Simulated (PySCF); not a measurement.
Run report: C₆H₇NSn, saddle-point search

System: C₆H₇NSn.
Method: PBE0-D3(BJ)/def2-SVP saddle search from the GFN2-xTB point and Hessian, gas phase (PySCF 2.14.0).

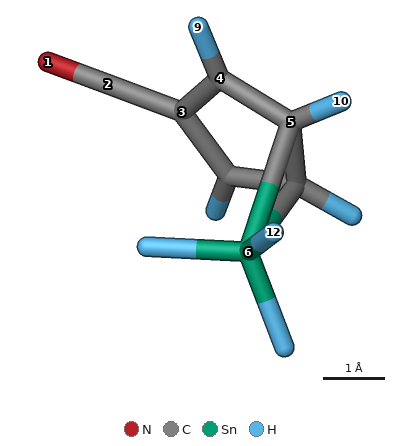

Fig. 1: The input geometry (stick view, seen at a tilt; atoms are numbered from 1 in the order of the input). Sticks mark near contacts. Bond lengths as drawn: C–C 1.39 to 1.47 Å, C–H 1.07 to 1.08 Å, C–N 1.15 Å, C–Sn 2.46 Å and H–Sn 1.68 to 1.71 Å.

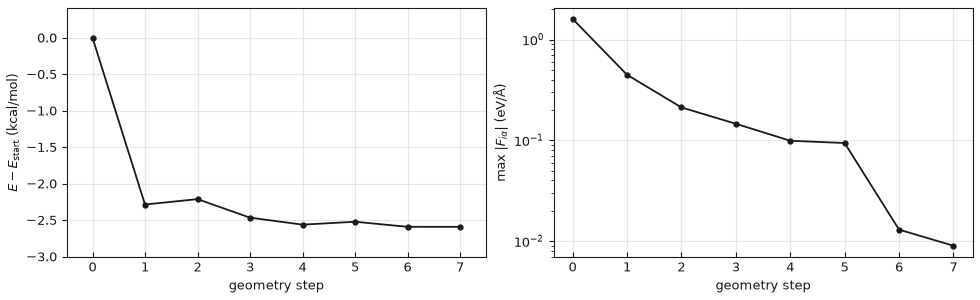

Fig. 2: Progress of the saddle-point search, step by step (steps are counted from 0).

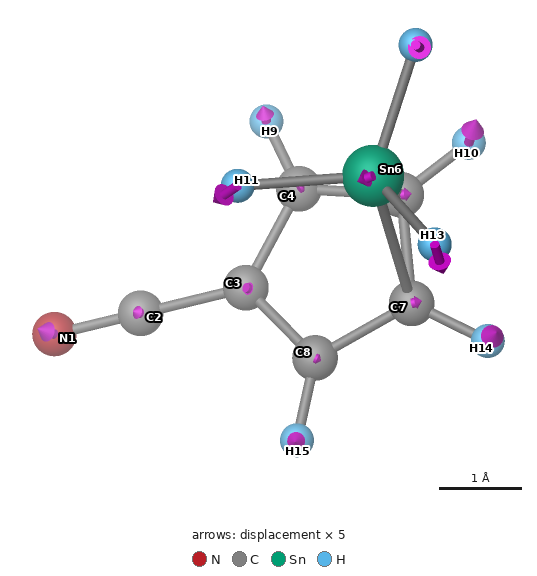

Fig. 3: The starting structure with the displacements as pink arrows, magnified 5 times (ball-and-stick view, seen at a tilt). The two geometries are laid on each other by the best rigid fit. The largest moves after the best rigid fit, 0.11 Å, are those of H12 and H13. By element the largest moves are H 0.11 Å, N 0.06 Å, Sn 0.05 Å, C 0.03 Å. Among the contacts that change: Sn6–H11 1.677 → 1.699 Å, C2–C3 1.403 → 1.424 Å, C5–Sn6 2.459 → 2.438 Å, C4–C5 1.390 → 1.406 Å. Among the angles that change: C5–Sn6–H13 128.7° → 124.3°, C5–Sn6–H12 98.7° → 94.6°, H11–Sn6–H12 111.7° → 114.7°. After 7 geometry steps the energy has fallen by 2.59 kcal/mol. Largest force component: 1.6 eV/Å at the start, 0.009 eV/Å at the end. (Atoms are counted from 1 in the order of the input.)

The input and output of the run follow.

The input:
```
{"job": {"xc": "PBE0", "basis": "def2-SVP", "kind": "refine"}, "charge": 0, "multiplicity": 1}
N      0.499180     3.875375    -0.129206
C      0.241884     2.764105    -0.257375
C     -0.069672     1.404800    -0.409611
C      0.677964     0.481666    -1.154034
C      0.049908    -0.754767    -1.064950
Sn     0.569156    -1.615972     1.179105
C     -1.150111    -0.572572    -0.235984
C     -1.191107     0.765443     0.137106
H      1.563681     0.705283    -1.719036
H      0.203713    -1.583053    -1.735115
H      1.258215    -0.256078     1.877799
H      1.749936    -2.769432     0.747194
H     -0.455380    -2.434688     2.270557
H     -1.986157    -1.250568    -0.222380
H     -1.961208     1.240457     0.715929
```

The first line tells a small driver script what to run in PySCF; the rest is the geometry in Å.

Run as:
```bash
OMP_NUM_THREADS=1 python <driver script> task.json out
```

Output:
```
step      E/eV     max force
  0    -13640.53211   1.6501
  1    -13640.63126   0.4628
  2    -13640.62806   0.2953
  3    -13640.63906   0.1617
  4    -13640.64322   0.1022
  5    -13640.64150   0.0994
  6    -13640.64451   0.0148
  7    -13640.64452   0.0097
```

Trajectory as extended XYZ (Å, eV, eV/Å), 8 frames, from step=0 to step=7:
```
15
Properties=species:S:1:pos:R:3:forces:R:3 step=0 energy=-13640.53211
N     0.4992    3.8754   -0.1292    0.3560   1.6030   0.1630
C     0.2419    2.7641   -0.2574   -0.0950  -0.6900   0.0140
C    -0.0697    1.4048   -0.4096   -0.1810  -0.3190  -0.1920
C     0.6780    0.4817   -1.1540    0.1810   0.1780   0.0030
C     0.0499   -0.7548   -1.0650   -0.4660  -0.2020   0.3080
Sn    0.5692   -1.6160    1.1791   -0.0500  -0.0020  -0.0720
C    -1.1501   -0.5726   -0.2360    0.3970  -0.3330  -0.2890
C    -1.1911    0.7654    0.1371   -0.0200   0.2080   0.1430
H     1.5637    0.7053   -1.7190    0.5140   0.1020  -0.2170
H     0.2037   -1.5831   -1.7351    0.1820  -0.5260  -0.2420
H     1.2582   -0.2561    1.8778    0.1100   0.3830   0.0760
H     1.7499   -2.7694    0.7472    0.1000  -0.1280  -0.2470
H    -0.4554   -2.4347    2.2706   -0.2870  -0.0690   0.0200
H    -1.9862   -1.2506   -0.2224   -0.3910  -0.4390   0.1530
H    -1.9612    1.2405    0.7159   -0.3500   0.2330   0.3800
15
Properties=species:S:1:pos:R:3:forces:R:3 step=1 energy=-13640.63126
N     0.5272    3.8823   -0.0896    0.1060   0.4470   0.0560
C     0.2546    2.7682   -0.2399   -0.0400  -0.1990  -0.0140
C    -0.0797    1.4022   -0.4239   -0.0210  -0.0470  -0.0190
C     0.6790    0.4732   -1.1605    0.0920   0.0550  -0.0670
C     0.0438   -0.7718   -1.0654   -0.0680  -0.1480  -0.0220
Sn    0.5773   -1.5835    1.1839    0.0220  -0.0490   0.0420
C    -1.1519   -0.5902   -0.2393   -0.0270  -0.1540  -0.0500
C    -1.1988    0.7584    0.1369   -0.0800   0.0810   0.0530
H     1.5869    0.6924   -1.7129    0.1350   0.0150  -0.0220
H     0.2319   -1.6308   -1.7092    0.0520  -0.0930   0.0180
H     1.2501   -0.1617    1.8458   -0.0430  -0.0840  -0.0430
H     1.7429   -2.7594    0.6762   -0.1000   0.1180  -0.0040
H    -0.5164   -2.4168    2.2366    0.0540   0.0950  -0.1100
H    -1.9814   -1.2945   -0.1802   -0.0200  -0.0830   0.0670
H    -1.9655    1.2320    0.7414   -0.0620   0.0450   0.1150
15
Properties=species:S:1:pos:R:3:forces:R:3 step=2 energy=-13640.62806
N     0.5600    3.8646   -0.0360   -0.0550  -0.1080  -0.0560
C     0.2606    2.7591   -0.2290    0.0520   0.1220   0.0490
C    -0.0923    1.3959   -0.4413    0.0130   0.0360   0.0130
C     0.6733    0.4636   -1.1709    0.0520  -0.0330  -0.0200
C     0.0463   -0.7898   -1.0602   -0.1140  -0.0090  -0.1010
Sn    0.5758   -1.5424    1.1724   -0.0610   0.0070  -0.0900
C    -1.1516   -0.6076   -0.2328   -0.0570  -0.0180  -0.1400
C    -1.2081    0.7497    0.1289   -0.0420  -0.0180   0.0450
H     1.6007    0.6743   -1.7001    0.0050   0.0180  -0.0120
H     0.2634   -1.6740   -1.6658   -0.0170   0.0670   0.0270
H     1.2330   -0.1372    1.8154    0.1220   0.2120   0.1290
H     1.7015   -2.6885    0.6194    0.2110  -0.2030  -0.0370
H    -0.5405   -2.3479    2.1683   -0.1460  -0.1490   0.2090
H    -1.9607   -1.3358   -0.1292    0.0450   0.0580  -0.0150
H    -1.9613    1.2161    0.7609   -0.0090   0.0190  -0.0020
15
Properties=species:S:1:pos:R:3:forces:R:3 step=3 energy=-13640.63906
N     0.5804    3.8484   -0.0015   -0.0530  -0.1460  -0.0450
C     0.2757    2.7458   -0.2035    0.0230   0.1010   0.0110
C    -0.0905    1.3881   -0.4369    0.0070   0.0530  -0.0010
C     0.6680    0.4584   -1.1805    0.0150   0.0630   0.0110
C     0.0249   -0.7875   -1.0900    0.0390  -0.0870   0.0570
Sn    0.5772   -1.5390    1.1732    0.0060   0.0470  -0.0010
C    -1.1715   -0.6056   -0.2640    0.0220  -0.0860   0.0690
C    -1.2165    0.7447    0.1209    0.0180   0.0630   0.0080
H     1.5985    0.6703   -1.7046   -0.0130  -0.0010  -0.0020
H     0.2451   -1.6715   -1.6924   -0.0220   0.0320  -0.0180
H     1.2328   -0.0946    1.8026   -0.0400  -0.1090  -0.0340
H     1.7491   -2.6924    0.6508   -0.0580   0.0310   0.0330
H    -0.5285   -2.3436    2.2254    0.0570   0.0130  -0.0460
H    -1.9784   -1.3336   -0.1565   -0.0020   0.0300  -0.0310
H    -1.9662    1.2122    0.7571    0.0010  -0.0040  -0.0120
15
Properties=species:S:1:pos:R:3:forces:R:3 step=4 energy=-13640.64322
N     0.5328    3.8859   -0.0810    0.0200   0.0820   0.0100
C     0.2548    2.7713   -0.2405   -0.0190  -0.0680  -0.0120
C    -0.0869    1.4028   -0.4350    0.0060  -0.0110   0.0120
C     0.6776    0.4705   -1.1685    0.0250   0.0390  -0.0030
C     0.0407   -0.7779   -1.0693    0.0250  -0.0990  -0.0050
Sn    0.5757   -1.5665    1.1778   -0.0150  -0.0110  -0.0190
C    -1.1557   -0.5959   -0.2427   -0.0330  -0.0900   0.0350
C    -1.2058    0.7570    0.1329   -0.0030   0.0430   0.0170
H     1.6047    0.6838   -1.6984   -0.0190  -0.0010  -0.0010
H     0.2585   -1.6604   -1.6766   -0.0260   0.0570   0.0130
H     1.2539   -0.1591    1.8521   -0.0200  -0.0350  -0.0210
H     1.7230   -2.7296    0.6282   -0.0310   0.0310   0.0380
H    -0.5477   -2.3865    2.1961    0.0520   0.0190  -0.0190
H    -1.9665   -1.3218   -0.1393    0.0320   0.0480  -0.0270
H    -1.9590    1.2261    0.7642    0.0050  -0.0050  -0.0170
15
Properties=species:S:1:pos:R:3:forces:R:3 step=5 energy=-13640.64150
N     0.5268    3.8895   -0.0906    0.0180   0.0450   0.0170
C     0.2579    2.7704   -0.2347   -0.0110  -0.0370  -0.0080
C    -0.0782    1.3991   -0.4207   -0.0060   0.0040  -0.0120
C     0.6824    0.4692   -1.1599   -0.0050  -0.0340  -0.0110
C     0.0415   -0.7797   -1.0690   -0.0310   0.0940   0.0090
Sn    0.5713   -1.5769    1.1729    0.0120   0.0460   0.0060
C    -1.1562   -0.5979   -0.2423    0.0380   0.0820  -0.0370
C    -1.2008    0.7549    0.1405   -0.0150  -0.0320  -0.0030
H     1.6048    0.6847   -1.6963    0.0050  -0.0030   0.0080
H     0.2384   -1.6437   -1.7034    0.0330  -0.0730  -0.0040
H     1.2371   -0.1595    1.8225    0.0240   0.0410   0.0250
H     1.7300   -2.7363    0.6673    0.0380  -0.0410  -0.0580
H    -0.5157   -2.3918    2.2202   -0.0750  -0.0250   0.0200
H    -1.9806   -1.3071   -0.1708   -0.0290  -0.0620   0.0390
H    -1.9588    1.2253    0.7642    0.0050  -0.0030   0.0080
15
Properties=species:S:1:pos:R:3:forces:R:3 step=6 energy=-13640.64451
N     0.5333    3.8865   -0.0813    0.0000   0.0040  -0.0010
C     0.2565    2.7706   -0.2380    0.0010  -0.0020   0.0020
C    -0.0840    1.4011   -0.4301    0.0000  -0.0010   0.0000
C     0.6791    0.4696   -1.1657   -0.0050  -0.0030   0.0020
C     0.0414   -0.7797   -1.0683   -0.0060   0.0130   0.0030
Sn    0.5737   -1.5683    1.1753    0.0010  -0.0020   0.0020
C    -1.1555   -0.5977   -0.2414    0.0070   0.0110  -0.0070
C    -1.2042    0.7560    0.1355    0.0020  -0.0050  -0.0030
H     1.6032    0.6837   -1.6994    0.0050   0.0010  -0.0010
H     0.2506   -1.6550   -1.6855    0.0030  -0.0100  -0.0040
H     1.2467   -0.1581    1.8413    0.0000   0.0010  -0.0010
H     1.7254   -2.7295    0.6424    0.0000   0.0000   0.0000
H    -0.5354   -2.3879    2.2034    0.0010   0.0000   0.0000
H    -1.9710   -1.3170   -0.1506   -0.0070  -0.0080   0.0030
H    -1.9599    1.2256    0.7624   -0.0020   0.0020   0.0040
15
Properties=species:S:1:pos:R:3:forces:R:3 step=7 energy=-13640.64452
N     0.5336    3.8859   -0.0799    0.0030   0.0090   0.0020
C     0.2570    2.7700   -0.2365   -0.0030  -0.0080  -0.0020
C    -0.0838    1.4007   -0.4297    0.0000  -0.0010   0.0000
C     0.6790    0.4694   -1.1658    0.0020   0.0030  -0.0010
C     0.0407   -0.7796   -1.0694    0.0030  -0.0060  -0.0010
Sn    0.5738   -1.5677    1.1750    0.0000   0.0010  -0.0010
C    -1.1562   -0.5977   -0.2428   -0.0040  -0.0060   0.0040
C    -1.2045    0.7555    0.1352   -0.0010   0.0030   0.0010
H     1.6039    0.6834   -1.6984   -0.0020   0.0000   0.0010
H     0.2509   -1.6556   -1.6860   -0.0010   0.0040   0.0020
H     1.2465   -0.1560    1.8382    0.0000   0.0000   0.0000
H     1.7251   -2.7297    0.6430    0.0000   0.0000   0.0000
H    -0.5349   -2.3857    2.2048   -0.0010   0.0000   0.0000
H    -1.9714   -1.3179   -0.1509    0.0030   0.0030  -0.0010
H    -1.9597    1.2249    0.7631    0.0010  -0.0010  -0.0010
```

Results in brief:

| quantity | value |
| --- | --- |
| outcome | converged |
| total energy | −501.284444 hartree |
| hardware | 1 CPU thread, shared host |
| wall time | 4.5 min |
| peak memory | 0.68 GiB |

Hardware used: one thread of Arm Neoverse N1. The machine was shared with other jobs.
